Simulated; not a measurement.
**Run report: HfO2, geometry relaxation (part 1 of 2)**

The run: geometry relaxation of HfO2 (slab, 6 atoms in the cell). Method and program: DFT PBE+D3(BJ), scalar-relativistic, plane waves, PAW, PAW set soft_1, no spin polarisation.

The input holds or restrains some coordinates. Forces given for the steps count only the free coordinates.

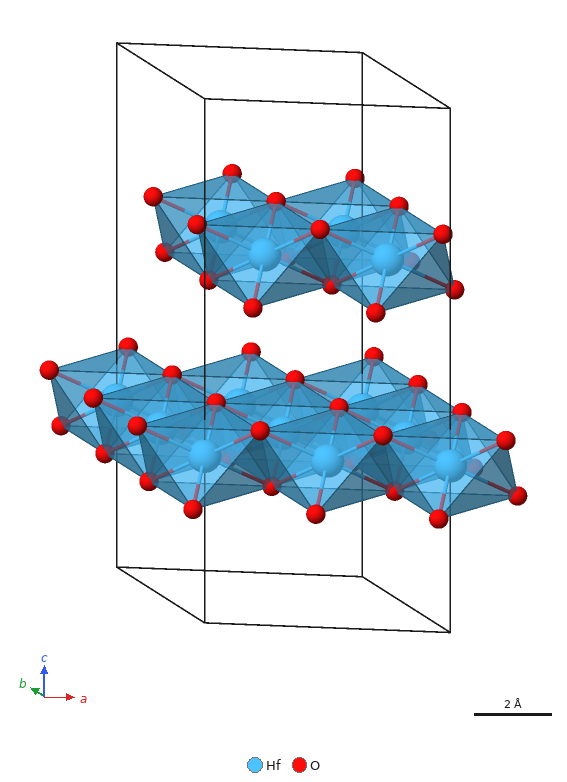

Figure 1. The structure as given in the input (polyhedral view of the 2 × 2 repeat of the cell, with the vacuum cut short, seen slightly off an axis; polyhedra are completed across the faces of the cell). An atom can appear more than once, as a periodic image.

## Input
```yaml
crystal:
  lattice:
    - [3.24291831, 0.0, 0.0]
    - [-1.621459155, 2.8084496388, 0.0]
    - [0.0, 0.0, 21.3941625216]
  atoms:
    - { symbol: Hf, position: [0.0, 0.0, 0.255835561] }
    - { symbol: O, position: [0.3333333333, 0.6666666667, 0.3012394974] }
    - { symbol: O, position: [0.6666666667, 0.3333333333, 0.2103377496] }
    - { symbol: Hf, position: [-0.3333333333, 0.5, 0.4947931568] }
    - { symbol: O, position: [0.0, 1.1666666667, 0.5402915938] }
    - { symbol: O, position: [0.3333333333, 0.8333333333, 0.4493887632] }
basis:
  ecutwfc: 420
kpoints:
  mp_grid: { grid: [9, 9, 1] }
hamiltonian:
  xc: pbe
  pseudopotentials: { kind: paw, paw: { folder: soft_1 } }
  dispersion: d3bj
scf:
  occupations: { method: gaussian, width: 0.05 }
output:
  forces: true
  eigenvalues: true
relax:
  adjacent_minimum: "off"
  f_tol: 0.003
  max_steps: 20
  constraints: [{ site: 2 }, { sites: [0, 1, 3, 4, 5], fix: xy }]
efield:
  axis: 3
  dipole_correction: true
  ramp_width: 0.04
```

Run as:
```bash
dft run input.yaml --threads 1 --pin off --max-ram 3072MiB --backend cpu --events-out ev --progress --plain --runs-dir out
```

## The program's output
```
Engine: dft, x86_64-unknown-linux-gnu
Pseudopotentials: kind: paw
Pseudopotential: Hf, paw, valence charge 26, recommended cutoff 420 eV (normal), [file]
Pseudopotential: O, paw, valence charge 6, recommended cutoff 420 eV (normal), [file]
Functional definition: PBE
  parameter kappa = 0.804
  parameter beta = 0.06672455060314922
  exchange = pbe_x(kappa = kappa, mu = beta*pi^2/3)
  correlation = pbe_c(beta = beta)
Crystal: 6 atoms, lattice volume = 194.849 Å³
Basis set: ecut = 420 eV, 3875 PW (Γ), exchange–correlation on 48×48×288 points (8 copies of the dense FFT grid, shifted against one another)
Bands: 46, of which v1, the nominal top of the filled ones, is band 38 counted from 1 (37 counted from 0)
Symmetry: 1 space group operations
k-points: 41 of 81 (time reversal used)
Non-local potential: Hf, projectors of the file, l = 0: 3, l = 1: 2, l = 2: 2, l = 3: 3
Non-local potential: O, projectors of the file, l = 0: 2, l = 1: 2, l = 2: 1
PAW form: soft (Blöchl's): semilocal exchange-correlation on the pseudo side does not see the compensation charge
PAW one-centre angular grid: Hf, 590 points (default); XC on 64 Gauss nodes
PAW one-centre angular grid: O, 110 points (default); XC on 64 Gauss nodes
Initial density: superposition of atomic densities (neutral atoms: chi_scale 0, normalization atom)
Initial wavefunctions: pseudopotential atomic-orbital guess
Functional: x = pbe(κ = 0.804, μ = 0.2195149727645171), c = pbe(β = 0.06672455060314922)
SCF iter   1: F=—  HF=-33732.554210 eV  |F-HF|=—  |Δ(HF+E_count)|=         —  Δρ=1.19e-1  dr2=2.94e1  ethr=3.10e-3  p=-0.000 e·Å  D=-1.63e-6 V/Å  ΔV_dip=0.00 eV  dr2_dipole=8.16e-11  V_vac-E_F(+/−)=8.40/8.40 eV  ⟨swp⟩=7.0  Hψ=7093  notcnv=0  defer=1
efield: sawtooth ramp at fractional position 0.8553 (placed from the atoms, in the widest stretch of the axis that holds none; the zero of the levels goes with the place), width 0.0400; the density the first Hamiltonian is built on has a dipole p = -0.000 e·Å; the dipole correction subtracts the counter field D = -1.63e-6 V/Å, which shifts the + side's vacuum level by +0.00 eV against the − side's; the planar-averaged density in the ramp window peaks in size at 8.6e-6 e/Å³
preconditioner: auto → Resta (q_TF=auto, 2.332 Å⁻¹)  ε∞=2.6  [insulator: Δε(μ)=7.585 eV  Ē_g=17.995 eV  σ=0.050 eV  W_gap=1.00  n_scr=44 (ndim 8)  ℏωp=22.6 eV  f_vac=0.554  D(μ)=0.00/eV (n_scr^D=0)  ε∞_Penn≈2.6  vacuum switching on, ρ_ref=2.3e-2 e/Å³]
SCF iter   2: F=—  HF=-33725.134579 eV  |F-HF|=—  |Δ(HF+E_count)|=    7.42e0  Δρ=5.48e-2  dr2=2.82e0  ethr=3.10e-3  p=0.000 e·Å  D=1.09e-5 V/Å  ΔV_dip=-0.00 eV  dr2_dipole=3.65e-10  V_vac-E_F(+/−)=6.10/6.10 eV  ⟨swp⟩=4.0  Hψ=4939  notcnv=0  defer=82
SCF iter   3: F=—  HF=-33724.528916 eV  |F-HF|=—  |Δ(HF+E_count)|=   6.06e-1  Δρ=1.82e-2  dr2=4.94e-1  ethr=3.10e-3  p=0.000 e·Å  D=2.51e-6 V/Å  ΔV_dip=-0.00 eV  dr2_dipole=1.85e-9  V_vac-E_F(+/−)=6.13/6.13 eV  ⟨swp⟩=3.4  Hψ=3809  notcnv=0  defer=82
SCF iter   4: F=—  HF=-33724.508015 eV  |F-HF|=—  |Δ(HF+E_count)|=   2.09e-2  Δρ=6.31e-3  dr2=5.91e-2  ethr=6.50e-4  p=-0.000 e·Å  D=-3.78e-5 V/Å  ΔV_dip=0.00 eV  dr2_dipole=3.61e-9  V_vac-E_F(+/−)=5.60/5.60 eV  ⟨swp⟩=3.0  Hψ=4110  notcnv=0  defer=82
SCF iter   5: F=—  HF=-33724.465672 eV  |F-HF|=—  |Δ(HF+E_count)|=   4.23e-2  Δρ=1.77e-3  dr2=6.44e-3  ethr=7.78e-5  p=-0.000 e·Å  D=-2.54e-5 V/Å  ΔV_dip=0.00 eV  dr2_dipole=1.46e-9  V_vac-E_F(+/−)=5.44/5.44 eV  ⟨swp⟩=2.0  Hψ=3610  notcnv=0  defer=82
SCF iter   6: F=—  HF=-33724.464863 eV  |F-HF|=—  |Δ(HF+E_count)|=   8.09e-4  Δρ=8.19e-4  dr2=1.59e-3  ethr=8.47e-6  p=0.000 e·Å  D=1.04e-7 V/Å  ΔV_dip=-0.00 eV  dr2_dipole=2.04e-11  V_vac-E_F(+/−)=5.44/5.44 eV  ⟨swp⟩=2.2  Hψ=3522  notcnv=0  defer=82
SCF iter   7: F=—  HF=-33724.464844 eV  |F-HF|=—  |Δ(HF+E_count)|=   1.83e-5  Δρ=5.00e-4  dr2=5.83e-4  ethr=2.09e-6  p=0.000 e·Å  D=2.39e-7 V/Å  ΔV_dip=-0.00 eV  dr2_dipole=8.54e-11  V_vac-E_F(+/−)=5.41/5.41 eV  ⟨swp⟩=2.0  Hψ=3027  notcnv=0  defer=82
SCF iter   8: F=—  HF=-33724.464754 eV  |F-HF|=—  |Δ(HF+E_count)|=   9.04e-5  Δρ=9.81e-5  dr2=1.45e-5  ethr=7.68e-7  p=-0.000 e·Å  D=-1.60e-6 V/Å  ΔV_dip=0.00 eV  dr2_dipole=2.54e-12  V_vac-E_F(+/−)=5.41/5.41 eV  ⟨swp⟩=2.0  Hψ=2585  notcnv=0  defer=82
SCF iter   9: F=—  HF=-33724.464762 eV  |F-HF|=—  |Δ(HF+E_count)|=   8.19e-6  Δρ=3.63e-5  dr2=3.26e-6  ethr=1.90e-8  p=-0.000 e·Å  D=-2.43e-6 V/Å  ΔV_dip=0.00 eV  dr2_dipole=1.08e-13  V_vac-E_F(+/−)=5.41/5.41 eV  ⟨swp⟩=3.0  Hψ=3704  notcnv=0  defer=82
iter 10 did not close the SCF: its close was put off until two iterations running show no level that it waits for move by more than its bar (scf_convergence_deferred on its scf_iter line)
SCF iter  10: F=-33724.464761 eV  HF=-33724.464761 eV  |F-HF|=2.22e-8  |Δ(HF+E_count)|=   6.89e-7  Δρ=4.98e-6  dr2=6.06e-8  ethr=2.96e-10  p=-0.000 e·Å  D=-2.30e-6 V/Å  ΔV_dip=0.00 eV  dr2_dipole=7.42e-12  V_vac-E_F(+/−)=5.41/5.41 eV  ⟨swp⟩=15.9  Hψ=12897  notcnv=0
iter 11 did not close the SCF: its close was put off until two iterations running show no level that it waits for move by more than its bar (scf_convergence_deferred on its scf_iter line)
SCF iter  11: F=-33724.464761 eV  HF=-33724.464761 eV  |F-HF|=1.70e-9  |Δ(HF+E_count)|=   6.35e-9  Δρ=1.62e-6  dr2=4.13e-9  ethr=7.97e-11  p=-0.000 e·Å  D=-3.49e-6 V/Å  ΔV_dip=0.00 eV  dr2_dipole=2.33e-11  V_vac-E_F(+/−)=5.41/5.41 eV  ⟨swp⟩=3.3  Hψ=7127  notcnv=0
SCF iter  12: F=-33724.464761 eV  HF=-33724.464761 eV  |F-HF|=1.67e-9  |Δ(HF+E_count)|=   1.55e-9  Δρ=9.28e-7  dr2=1.44e-9  ethr=5.44e-12  p=-0.000 e·Å  D=-1.70e-6 V/Å  ΔV_dip=0.00 eV  dr2_dipole=3.93e-11  V_vac-E_F(+/−)=5.41/5.41 eV  ⟨swp⟩=3.1  Hψ=6286  notcnv=0
SCF 1 converged in 12 iterations: F = -33724.464761 eV  dr2 = 1.44e-9
  greatest PAW one-centre occupation: 0.999 electrons in one spin orbital (limit 2), on the Hf atom at site 3 (counted from 0), in its partial waves of l = 0
relax step   1: F+E_penalty+E_count = -33724.46476148 eV  Δ(F+E_penalty+E_count) = +0.000e0 eV  max|allowed force component| = 1.132e-2 eV/Å  Δτ_max = 0.0000 Å  (12 SCF iters, dr2 threshold 2.25e-7 eV, accepted)
Initial density: handed on by an earlier stage of this run
Initial wavefunctions: those handed on with the density
iter 1 solved again at ethr=5.31e-5 eV; its pass at ethr=3.10e-3 eV (dr2=4.04e-2 eV) is discarded
SCF iter   1: F=—  HF=-33724.475378 eV  |F-HF|=—  |Δ(HF+E_count)|=         —  Δρ=4.87e-3  dr2=4.08e-2  ethr=5.31e-5  p=-0.000 e·Å  D=-2.09e-6 V/Å  ΔV_dip=0.00 eV  dr2_dipole=7.63e-4  V_vac-E_F(+/−)=5.41/5.41 eV  ⟨swp⟩=2.0  Hψ=6070  notcnv=0  defer=82
efield: sawtooth ramp at fractional position 0.8553 (handed on by an earlier solve), width 0.0400; the density the first Hamiltonian is built on has a dipole p = -0.000 e·Å; the dipole correction subtracts the counter field D = -2.09e-6 V/Å, which shifts the + side's vacuum level by +0.00 eV against the − side's; the planar-averaged density in the ramp window peaks in size at 7.9e-6 e/Å³
preconditioner: auto → Resta (q_TF=auto, 2.332 Å⁻¹)  ε∞=2.6  [insulator: Δε(μ)=4.748 eV  Ē_g=17.705 eV  σ=0.050 eV  W_gap=1.00  n_scr=44 (ndim 8)  ℏωp=22.6 eV  f_vac=0.601  D(μ)=0.00/eV (n_scr^D=0)  ε∞_Penn≈2.6  vacuum switching on, ρ_ref=2.3e-2 e/Å³]
SCF iter   2: F=—  HF=-33724.466857 eV  |F-HF|=—  |Δ(HF+E_count)|=   8.52e-3  Δρ=2.36e-3  dr2=8.79e-3  ethr=5.31e-5  p=0.007 e·Å  D=6.88e-3 V/Å  ΔV_dip=-0.15 eV  dr2_dipole=1.43e-4  V_vac-E_F(+/−)=5.30/5.45 eV  ⟨swp⟩=2.0  Hψ=2594  notcnv=0  defer=82
SCF iter   3: F=—  HF=-33724.466070 eV  |F-HF|=—  |Δ(HF+E_count)|=   7.88e-4  Δρ=1.70e-3  dr2=4.88e-3  ethr=1.16e-5  p=0.002 e·Å  D=1.46e-3 V/Å  ΔV_dip=-0.03 eV  dr2_dipole=7.97e-5  V_vac-E_F(+/−)=5.39/5.42 eV  ⟨swp⟩=2.1  Hψ=3241  notcnv=0  defer=82
SCF iter   4: F=—  HF=-33724.465513 eV  |F-HF|=—  |Δ(HF+E_count)|=   5.56e-4  Δρ=3.92e-4  dr2=1.95e-4  ethr=6.41e-6  p=0.002 e·Å  D=1.80e-3 V/Å  ΔV_dip=-0.04 eV  dr2_dipole=1.33e-5  V_vac-E_F(+/−)=5.38/5.42 eV  ⟨swp⟩=2.0  Hψ=3062  notcnv=0  defer=82
SCF iter   5: F=—  HF=-33724.465538 eV  |F-HF|=—  |Δ(HF+E_count)|=   2.51e-5  Δρ=1.25e-4  dr2=2.01e-5  ethr=2.57e-7  p=0.001 e·Å  D=4.77e-4 V/Å  ΔV_dip=-0.01 eV  dr2_dipole=4.78e-9  V_vac-E_F(+/−)=5.40/5.41 eV  ⟨swp⟩=2.9  Hψ=3208  notcnv=0  defer=82
SCF iter   6: F=—  HF=-33724.465574 eV  |F-HF|=—  |Δ(HF+E_count)|=   3.54e-5  Δρ=5.43e-5  dr2=4.23e-6  ethr=2.65e-8  p=0.000 e·Å  D=3.19e-4 V/Å  ΔV_dip=-0.01 eV  dr2_dipole=9.27e-9  V_vac-E_F(+/−)=5.41/5.41 eV  ⟨swp⟩=2.0  Hψ=3220  notcnv=0  defer=82
SCF iter   7: F=—  HF=-33724.465548 eV  |F-HF|=—  |Δ(HF+E_count)|=   2.58e-5  Δρ=1.14e-5  dr2=1.34e-7  ethr=5.56e-9  p=0.000 e·Å  D=2.67e-4 V/Å  ΔV_dip=-0.01 eV  dr2_dipole=1.43e-9  V_vac-E_F(+/−)=5.41/5.41 eV  ⟨swp⟩=2.0  Hψ=3078  notcnv=0  defer=82
SCF iter   8: F=—  HF=-33724.465548 eV  |F-HF|=—  |Δ(HF+E_count)|=   1.44e-7  Δρ=4.44e-6  dr2=2.70e-8  ethr=1.77e-10  p=0.000 e·Å  D=2.50e-4 V/Å  ΔV_dip=-0.01 eV  dr2_dipole=1.50e-12  V_vac-E_F(+/−)=5.41/5.41 eV  ⟨swp⟩=2.2  Hψ=3339  notcnv=0  defer=82
iter 9 did not close the SCF: its close was put off until two iterations running show no level that it waits for move by more than its bar (scf_convergence_deferred on its scf_iter line)
SCF iter   9: F=-33724.465548 eV  HF=-33724.465548 eV  |F-HF|=2.55e-10  |Δ(HF+E_count)|=   3.35e-9  Δρ=1.46e-6  dr2=2.49e-9  ethr=1.18e-11  p=0.000 e·Å  D=2.48e-4 V/Å  ΔV_dip=-0.01 eV  dr2_dipole=1.26e-10  V_vac-E_F(+/−)=5.41/5.41 eV  ⟨swp⟩=16.4  Hψ=11728  notcnv=0
iter 10 did not close the SCF: its close was put off until two iterations running show no level that it waits for move by more than its bar (scf_convergence_deferred on its scf_iter line)
SCF iter  10: F=-33724.465548 eV  HF=-33724.465548 eV  |F-HF|=2.44e-9  |Δ(HF+E_count)|=   1.28e-9  Δρ=1.14e-6  dr2=2.77e-9  ethr=3.28e-12  p=0.000 e·Å  D=2.43e-4 V/Å  ΔV_dip=-0.01 eV  dr2_dipole=8.28e-11  V_vac-E_F(+/−)=5.41/5.41 eV  ⟨swp⟩=3.4  Hψ=8161  notcnv=0
SCF iter  11: F=-33724.465548 eV  HF=-33724.465548 eV  |F-HF|=2.91e-11  |Δ(HF+E_count)|=  4.22e-10  Δρ=3.28e-7  dr2=1.43e-10  ethr=3.28e-12  p=0.000 e·Å  D=2.44e-4 V/Å  ΔV_dip=-0.01 eV  dr2_dipole=1.53e-11  V_vac-E_F(+/−)=5.41/5.41 eV  ⟨swp⟩=2.9  Hψ=6730  notcnv=0
SCF 2 converged in 11 iterations: F = -33724.465548 eV  dr2 = 1.43e-10
relax step   2: F+E_penalty+E_count = -33724.46554800 eV  Δ(F+E_penalty+E_count) = -7.865e-4 eV  max|allowed force component| = 1.826e-2 eV/Å  Δτ_max = 0.0675 Å  (11 SCF iters, accepted)
```

Time and hardware: a run of the PBE+D3(BJ) relaxation behind this (6 atoms in its input) took 38 s of wall time on one thread of AMD EPYC 9R45 (Zen 5), with a peak memory of 0.63 GiB. The host was shared with other jobs. The program was a development build.
